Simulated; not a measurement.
# States layer by layer in Sc/Nb(110)

The density of states of Sc/Nb(110), projected onto the atoms of each layer (PBE, 6 × 6 k-points in the plane). Symbols along the top name the layers, the dashed line is the Fermi level. The brightest or darkest 1 % of values share one colour.

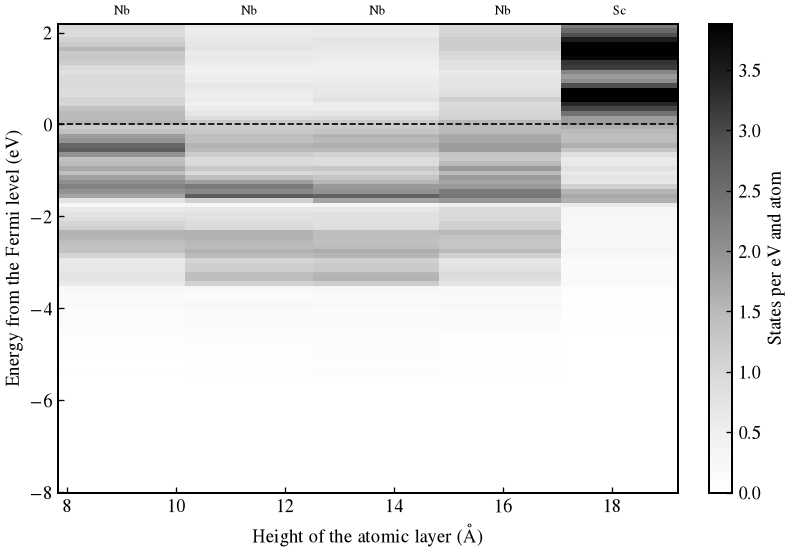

Within 1 eV of the Fermi level the Sc layer at 18.1 Å (one atom a cell, where full layers have four) has the most states, 2.14 per eV and atom, and the Nb layers at 11.3 and 13.7 Å the fewest, 0.98. There is one Sc atom to 30.8 Å² of surface. Sc sits on the upper face alone, in hollows; whether it would rather sit elsewhere isn't told here. The lower face is bare. Only some of the empty bands were computed, so the map stops below the last of them and may lack states near its top.

Measured cost: 9.4 min on 4 threads of Arm Neoverse V1, shared host (relaxation of atoms and DOS, PBE, ScNb16, 17 atoms, k-mesh 6×6×1, cutoff 420 eV).
